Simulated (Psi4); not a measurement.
# C3H6O3 (SMILES C1OCOCO1) at TPSSh/def2-SVP

What is the vertical ionisation energy of C3H6O3 at TPSSh/def2-SVP? 

The calculation is run with Psi4 1.11.

### Step 1. The molecule

C3H6O3: 12 atoms, total charge 0, spin state singlet. SMILES: `C1OCOCO1`. The coordinates come from a PBE0-D4/def2-TZVP relaxation.

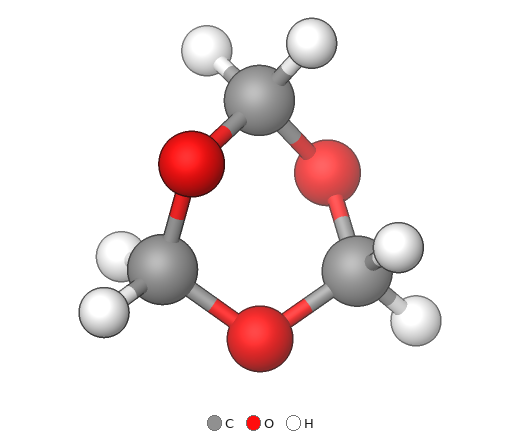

Viewed from a chosen angle; carbon grey, oxygen red, hydrogen white.

### Step 2. Energy and gradient at TPSSh/def2-SVP

Input file job.json:

```json
{
 "schema_name": "qcschema_input",
 "schema_version": 1,
 "molecule": {
  "schema_name": "qcschema_molecule",
  "schema_version": 2,
  "symbols": ["C", "O", "C", "O", "C", "O", "H", "H", "H", "H", "H", "H"],
  "geometry": [-1.71700516, -1.13969383, 1.46793925, 0.53422558, -0.47696687, 2.71534747, 2.21929436, 0.69371846, 1.02612129, 1.91977277, -0.27816769, -1.41275925, -0.44956585, 0.40515728, -2.39409403, -2.25746683, 0.58543715, -0.45939242, -1.55543357, -3.06060043, 0.69012798, -3.25184072, -1.05182156, 2.83780172, 4.13661049, 0.26418371, 1.642172, 1.90673366, 2.74879562, 1.02555437, -0.94769765, -1.06183711, -3.77094848, -0.3919292, 2.26691546, -3.30361921],
  "molecular_charge": 0,
  "molecular_multiplicity": 1,
  "fix_symmetry": "c1",
  "fix_com": true,
  "fix_orientation": true
 },
 "driver": "gradient",
 "model": {
  "method": "tpssh",
  "basis": "def2-SVP"
 },
 "keywords": {
  "puream": true,
  "e_convergence": 1e-09,
  "d_convergence": 1e-08,
  "scf_type": "pk",
  "dft_radial_points": 99,
  "dft_spherical_points": 590,
  "scf_properties": ["DIPOLE", "MAYER_INDICES", "LOWDIN_CHARGES"]
 }
}
```

Command:

```bash
psi4 --qcschema job.json -n 1 --memory 1600MB
```

stdout, shortened:

```text
[...]
  Running in c1 symmetry.
[...]
  Nuclear repulsion =  272.881803245325557
[...]
  Multiplicity = 1
[...]
  Nalpha       = 24
  Nbeta        = 24
[...]
   @RKS iter   2:  -343.06739305374253    5.94415e-02   6.80406e-03 ADIIS/DIIS
[...]
   @RKS iter  10:  -343.31710639315867   -1.21076e-11   3.04418e-08 DIIS
[...]
  @RKS Final Energy:  -343.31710639316452
[...]
    Number of basis functions: 114
[...]
  -Total Gradient:
     Atom            X                  Y                   Z
    ------   -----------------  -----------------  -----------------
       1        0.000326220549     0.000304332269    -0.002047556118
       2       -0.001059392662     0.000919456965    -0.005450450508
       3       -0.001105184912     0.000386472453    -0.001837614172
[... 8 lines of this table left out ...]
      12        0.000291339771    -0.004967802704     0.003155761949
[...]
```

Run time: 2.3 min. Hardware: 1 thread of Intel Xeon Platinum 8259CL at 2.50GHz (Skylake/Cascade Lake), shared host; peak memory 0.7 GiB.

### Step 3. The doublet cation: the energy at UTPSSh/def2-SVP

Input file calc.py:

```python
import psi4

psi4.set_memory('1600 MB')
psi4.set_num_threads(1)
psi4.set_output_file('run.log', False)

m = psi4.geometry("""
1 2
C     -0.908600    -0.603100     0.776800
O      0.282700    -0.252400     1.436900
C      1.174400     0.367100     0.543000
O      1.015900    -0.147200    -0.747600
C     -0.237900     0.214400    -1.266900
O     -1.194600     0.309800    -0.243100
H     -0.823100    -1.619600     0.365200
H     -1.720800    -0.556600     1.501700
H      2.189000     0.139800     0.869000
H      1.009000     1.454600     0.542700
H     -0.501500    -0.561900    -1.995500
H     -0.207400     1.199600    -1.748200
symmetry c1
""")

options = {'reference': 'uks', 'puream': True, 'e_convergence': 1e-09, 'd_convergence': 1e-08, 'scf_type': 'pk', 'dft_radial_points': 99, 'dft_spherical_points': 590, 'maxiter': 200}
psi4.set_options(options)

e, wfn = psi4.energy('tpssh/def2-SVP', return_wfn=True)
print(f'tpssh/def2-SVP energy: {e:.10f} Eh')
```

Command:

```bash
python calc.py
```

run.log, shortened:

```text
[...]
  Running in c1 symmetry.
[...]
  Nuclear repulsion =  272.881803250496944
[...]
   @UKS iter   2:  -342.87150418630608    1.02247e-02   4.17380e-03 ADIIS/DIIS
[...]
   @UKS iter  16:  -342.96852933451805   -6.19593e-12   8.26339e-09 DIIS
[...]
   @S^2 Observed:                7.534499488E-01
[...]
  @UKS Final Energy:  -342.96852933451805
   => Energetics <=
    Nuclear Repulsion Energy =            272.8818032504969437
    One-Electron Energy =                -997.5633635231795324
    Two-Electron Energy =                 421.4857099135770682
    DFT Exchange-Correlation Energy =     -39.7726789754124752
    Empirical Dispersion Energy =           0.0000000000000000
    VV10 Nonlocal Energy =                  0.0000000000000000
    Total Energy =                       -342.9685293345180526
[...]
 Multipole Moments:
 ------------------------------------------------------------------------------------
     Multipole            Electronic (a.u.)      Nuclear  (a.u.)        Total (a.u.)
 ------------------------------------------------------------------------------------
 L = 1.  Multiply by 2.5417464519 to convert [e a0] to [Debye]
 Dipole X            :          0.1435977           -0.1725782           -0.0289804
 Dipole Y            :         -0.1292541            0.1546465            0.0253923
 Dipole Z            :          0.7449390           -0.8913038           -0.1463648
 Magnitude           :                                                    0.1513515
[...]
```

On the terminal:

```text
tpssh/def2-SVP energy: -342.9685293345 Eh
```

Run time: 4.4 min. Hardware: 1 thread of Intel Xeon Platinum 8259CL at 2.50GHz (Skylake/Cascade Lake), shared host; peak memory 0.7 GiB.

### Step 4. What came out

Level: TPSSh/def2-SVP.

```
                                          quantity          value
                      singlet C3H6O3: total energy  -343.31711 Eh
                     singlet C3H6O3: dipole moment         0.77 D
                       singlet C3H6O3: HOMO energy       -6.59 eV
                       singlet C3H6O3: LUMO energy        1.78 eV
                     singlet C3H6O3: HOMO–LUMO gap        8.37 eV
          singlet C3H6O3: largest force on an atom     0.325 eV/Å
                      doublet cation: total energy  -342.96853 Eh
doublet cation: HOMO energy (highest over α and β)      -13.45 eV
 doublet cation: LUMO energy (lowest over α and β)      -12.35 eV
                              doublet cation: ⟨S²⟩          0.753
vertical ionisation energy (to the doublet cation)       9.485 eV
```

What this shows: The vertical ionisation energy comes to 9.49 eV (915 kJ/mol). The largest force (singlet C3H6O3) is 0.32 eV/Å: the shape isn't a stationary point for this species at this level. The negative HOMO energy of the first species, 6.59 eV, lies 2.89 eV below that difference.
